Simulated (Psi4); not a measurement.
**Single-point calculation of Si₃H₆**

The run: single-point calculation of Si₃H₆, SMILES [SiH2]1[SiH2][SiH2]1. Method and program: PBE0/def2-SVP, RKS (Psi4 1.11).

The geometry comes from this level: PBE0-D4/def2-TZVP.

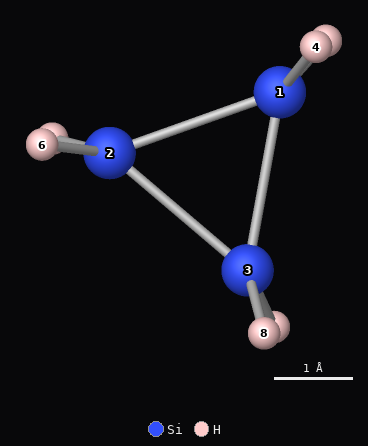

*The structure (ball-and-stick view, seen on its broad side; atoms are numbered from 1 in the order of the input).*

The input (calc.in)
```
memory 1600 MB

molecule mol {
  0 1
  Si    -1.199300    -0.172100    -0.584000
  Si     0.903000     0.831000    -0.550500
  Si     0.296900    -0.660200     1.133600
  H     -1.471300    -1.214000    -1.604800
  H     -2.386800     0.661400    -0.273000
  H      1.910400     0.400500    -1.551100
  H      0.993300     2.274300    -0.218200
  H      0.935100    -1.999400     1.160100
  H      0.018700    -0.121600     2.487900
  symmetry c1
}

set globals {
  basis def2-SVP
  reference rks
  scf_type df
  scf_initial_accelerator ediis
}

E = energy('pbe0')
```

Machine: 1 thread of Intel Xeon @ 2.60GHz (Ice Lake), 24 GiB of memory available, shared host.

Command:
```bash
psi4 -i calc.in -o calc.out -n 1
```

The program's output
```
Psi4 1.11 release

   => Loading Basis Set <=

    Name: DEF2-SVP
    Role: ORBITAL
    Keyword: BASIS

         ---------------------------------------------------------
                                   SCF
                              RKS Reference
                        1 Threads,   1525 MiB Core
         ---------------------------------------------------------

  ==> Geometry <==

    Molecular point group: c1
    Full point group: C1

    Geometry (in Angstrom), charge = 0, multiplicity = 1:

       Center              X                  Y                   Z               Mass
    ------------   -----------------  -----------------  -----------------  -----------------
         SI          -1.199479838510    -0.171709229811    -0.583730242234    27.976926534650
         SI           0.902820161490     0.831390770189    -0.550230242234    27.976926534650
         SI           0.296720161490    -0.659809229811     1.133869757766    27.976926534650
         H           -1.471479838510    -1.213609229811    -1.604530242234     1.007825032230
         H           -2.386979838510     0.661790770189    -0.272730242234     1.007825032230
         H            1.910220161490     0.400890770189    -1.550830242234     1.007825032230
         H            0.993120161490     2.274690770189    -0.217930242234     1.007825032230
         H            0.934920161490    -1.999009229811     1.160369757766     1.007825032230
         H            0.018520161490    -0.121209229811     2.488169757766     1.007825032230

  Running in c1 symmetry.

  Rotational constants: A =      0.16972  B =      0.16971  C =      0.09359 [cm^-1]
  Rotational constants: A =   5088.04014  B =   5087.82917  C =   2805.67837 [MHz]
  Nuclear repulsion =  192.610698177000444

  Charge       = 0
  Multiplicity = 1
  Electrons    = 48
  Nalpha       = 24
  Nbeta        = 24

  ==> Algorithm <==

  SCF Algorithm Type is DF.
  DIIS enabled.
  MOM disabled.
  Fractional occupation disabled.
  Guess Type is SAD.
  Energy threshold   = 1.00e-06
  Density threshold  = 1.00e-06
  Integral threshold = 1.00e-12

  ==> Primary Basis <==

  Basis Set: DEF2-SVP
    Blend: DEF2-SVP
    Number of shells: 42
    Number of basis functions: 84
    Number of Cartesian functions: 87
    Spherical Harmonics?: true
    Max angular momentum: 2

  ==> DFT Potential <==

   => LibXC <=

    Version 7.1.2

   => Composite Functional: PBE0 <=

    PBE0 Hyb-GGA Exchange-Correlation Functional

    Deriv               =              1
    GGA                 =           TRUE
    Meta                =          FALSE

    Exchange Hybrid     =           TRUE
    MP2 Hybrid          =          FALSE

   => Exchange Functionals <=

    0.7500   Perdew, Burke & Ernzerhof

   => Exact (HF) Exchange <=

    0.2500               HF

   => Correlation Functionals <=

    1.0000   Perdew, Burke & Ernzerhof

   => LibXC Density Thresholds  <==

    XC_HYB_GGA_XC_PBEH:  1.00E-15

   => Molecular Quadrature <=

    Radial Scheme          =       TREUTLER
    Pruning Scheme         =           NONE
    Nuclear Scheme         =       TREUTLER

    Blocking Scheme        =         OCTREE
    BS radius alpha        =              1
    Pruning alpha          =              1
    Radial Points          =             75
    Spherical Points       =            302
    Total Points           =         193496
    Total Blocks           =           1500
    Max Points             =            256
    Max Functions          =             82
    Weights Tolerance      =       1.00E-15

   => Loading Basis Set <=

    Name: (DEF2-SVP AUX)
    Role: JKFIT
    Keyword: DF_BASIS_SCF

  ==> Integral Setup <==

  DFHelper Memory: AOs need 0.029 GiB; user supplied 0.766 GiB.
  SCF_SUBTYPE=INCORE selected. In-core MEM_DF algorithm will be used.
  Using in-core AOs.

  ==> MemDFJK: Density-Fitted J/K Matrices <==

    J tasked:                   Yes
    K tasked:                   Yes
    wK tasked:                   No
    Memory [MiB]:               784
    Algorithm:                 Core
    Schwarz Cutoff:           1E-12
    Mask sparsity (%):       1.4172
    Fitting Condition:        1E-10

   => Auxiliary Basis Set <=

  Basis Set: (DEF2-SVP AUX)
    Blend: DEF2-UNIVERSAL-JKFIT
    Number of shells: 150
    Number of basis functions: 492
    Number of Cartesian functions: 585
    Spherical Harmonics?: true
    Max angular momentum: 4

  Cached 100.0% of DFT collocation blocks in 0.352 [GiB].

  Minimum eigenvalue in the overlap matrix is 6.4082762507E-03.
  Reciprocal condition number of the overlap matrix is 1.3080082405E-03.
    Using symmetric orthogonalization.

  ==> Pre-Iterations <==

  SCF Guess: Superposition of Atomic Densities via on-the-fly atomic UHF (no occupation information).

   -------------------------
    Irrep   Nso     Nmo
   -------------------------
     A         84      84
   -------------------------
    Total      84      84
   -------------------------

  ==> Iterations <==

                           Total Energy        Delta E     RMS |[F,P]|

   @DF-RKS iter SAD:  -871.10639470951548   -8.71106e+02   0.00000e+00
   @DF-RKS iter   1:  -871.33109482925283   -2.24700e-01   3.23952e-03 EDIIS/DIIS
   @DF-RKS iter   2:  -871.34570083527569   -1.46060e-02   2.84740e-03 EDIIS/DIIS
   @DF-RKS iter   3:  -871.39200422675572   -4.63034e-02   2.67471e-04 EDIIS/DIIS
   @DF-RKS iter   4:  -871.39243461144963   -4.30385e-04   2.55073e-05 DIIS
   @DF-RKS iter   5:  -871.39243858696102   -3.97551e-06   3.07751e-06 DIIS
   @DF-RKS iter   6:  -871.39243864200751   -5.50465e-08   1.95897e-07 DIIS
  Energy and wave function converged.

  ==> Post-Iterations <==

   Electrons on quadrature grid:
      Ntotal   =   47.9999588661 ; deviation = -4.113e-05

    Orbital Energies [Eh]
    ---------------------

    Doubly Occupied:

       1A    -66.237751     2A    -66.237749     3A    -66.237671
       4A     -5.334395     5A     -5.334331     6A     -5.334329
       7A     -3.672085     8A     -3.671460     9A     -3.671458
      10A     -3.670758    11A     -3.670755    12A     -3.670654
      13A     -3.670597    14A     -3.670594    15A     -3.670558
      16A     -0.620664    17A     -0.506463    18A     -0.506460
      19A     -0.395402    20A     -0.380806    21A     -0.361160
      22A     -0.361158    23A     -0.256826    24A     -0.256818

    Virtual:

      25A     -0.038835    26A      0.012046    27A      0.025648
      28A      0.025650    29A      0.032632    30A      0.085809
      31A      0.085813    32A      0.121704    33A      0.121712
      34A      0.137035    35A      0.230946    36A      0.263959
      37A      0.263960    38A      0.289976    39A      0.324541
      40A      0.324556    41A      0.327856    42A      0.327857
      43A      0.447891    44A      0.480727    45A      0.480735
      46A      0.491338    47A      0.497039    48A      0.497044
      49A      0.509011    50A      0.539850    51A      0.539851
      52A      0.545252    53A      0.569222    54A      0.603443
      55A      0.603450    56A      0.617703    57A      0.617715
      58A      0.740229    59A      0.740239    60A      0.822826
      61A      0.841357    62A      0.930337    63A      0.951705
      64A      0.951714    65A      0.995204    66A      0.995212
      67A      1.426471    68A      1.493647    69A      1.493656
      70A      1.550793    71A      1.550798    72A      1.584897
      73A      1.592026    74A      1.592032    75A      1.624831
      76A      1.658988    77A      1.754659    78A      1.754665
      79A      1.977533    80A      2.064437    81A      2.064445
      82A      2.162717    83A      2.231606    84A      2.231612

    Final Occupation by Irrep:
              A
    DOCC [    24 ]
    NA   [    24 ]
    NB   [    24 ]

  @DF-RKS Final Energy:  -871.39243864200751

   => Energetics <=

    Nuclear Repulsion Energy =            192.6106981770004438
    One-Electron Energy =               -1590.6470959065272837
    Two-Electron Energy =                 575.4270762101173204
    DFT Exchange-Correlation Energy =     -48.7831171225978508
    Empirical Dispersion Energy =           0.0000000000000000
    VV10 Nonlocal Energy =                  0.0000000000000000
    Total Energy =                       -871.3924386420075052

Computation Completed

Properties will be evaluated at   0.000000,   0.000000,   0.000000 [a0]

Properties computed using the SCF density matrix

 Multipole Moments:

 ------------------------------------------------------------------------------------
     Multipole            Electronic (a.u.)      Nuclear  (a.u.)        Total (a.u.)
 ------------------------------------------------------------------------------------

 L = 1.  Multiply by 2.5417464519 to convert [e a0] to [Debye]
 Dipole X            :          0.0019232           -0.0015727            0.0003505
 Dipole Y            :         -0.0041008            0.0033202           -0.0007806
 Dipole Z            :         -0.0029199            0.0023591           -0.0005608
 Magnitude           :                                                    0.0010231

 ------------------------------------------------------------------------------------

	total time  =          5 seconds =       0.08 minutes

    Psi4 run time: 0:00:04.93
```

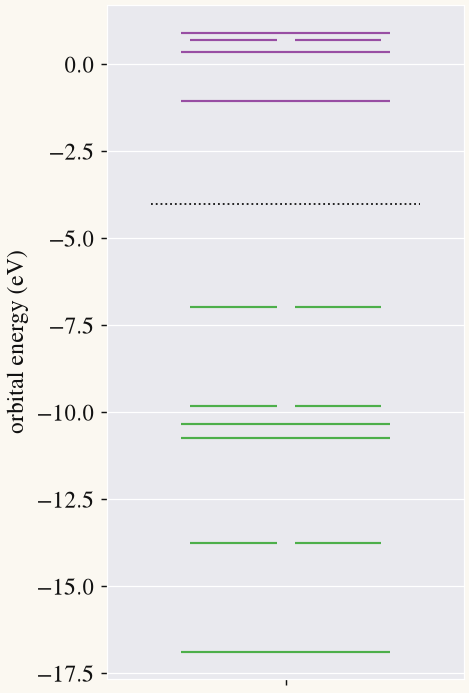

*Orbital energies near the frontier; the dotted line parts filled from empty levels, and levels within 0.02 eV of each other stand side by side.*

Highest filled −6.99 eV, lowest empty −1.06 eV, 5.93 eV apart.

Key numbers

```json
{"quantity": "outcome", "value": "converged"}
{"quantity": "total energy", "value": "−871.392439 hartree"}
{"quantity": "basis functions", "value": "84"}
{"quantity": "HOMO", "value": "−6.99 eV"}
{"quantity": "LUMO", "value": "−1.06 eV"}
{"quantity": "dipole moment", "value": "0.00 D"}
{"quantity": "wall time", "value": "6.3 s"}
{"quantity": "peak memory", "value": "0.6 GiB"}
```
